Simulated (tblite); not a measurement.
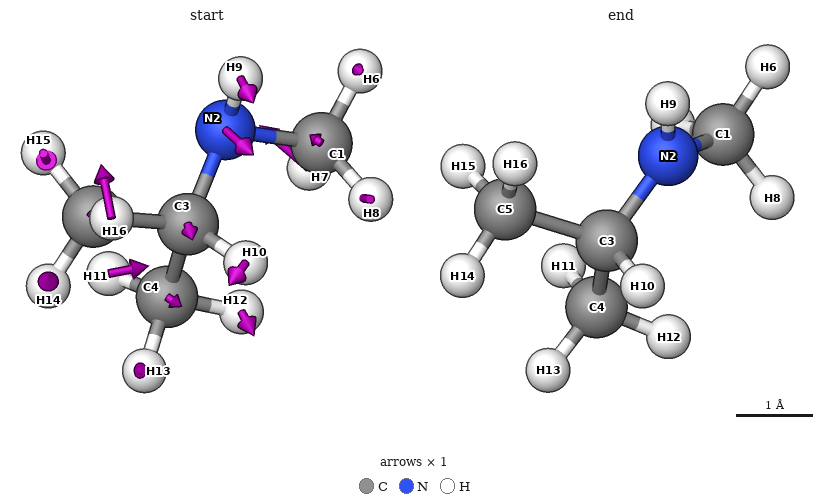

The structure of C$_{4}$H$_{11}$N (charge +1, multiplicity 2) before (left) and after (right) a relaxation, at one scale. The purple arrows give the displacements, at their true length.

Style: ball-and-stick. Shown from a free direction.

Method: GFN2-xTB geometry optimisation, gas phase in tblite 0.8.0. 

> What changed between the two?

Over 141 geometry steps the energy falls by 91.1 kJ/mol. The atom that moves furthest after the best rigid fit is H7 (0.89 Å). Largest moves by element: H 0.89 Å, N 0.65 Å, C 0.27 Å. Among the contacts that change: C1–N2 1.471 → 1.405 Å, C4–H13 1.136 → 1.086 Å, C5–H16 1.127 → 1.087 Å, C3–C5 1.509 → 1.542 Å. Bond angles that change, for instance: C1–N2–C3 110.4° → 125.5°, C1–N2–H9 105.0° → 118.0°, C3–C4–H12 105.5° → 112.2°. Among other motions, groups turn about C3–C5 by about 35°. Cost: 0.5 s on 1 thread of Arm Neoverse V2 (shared host).
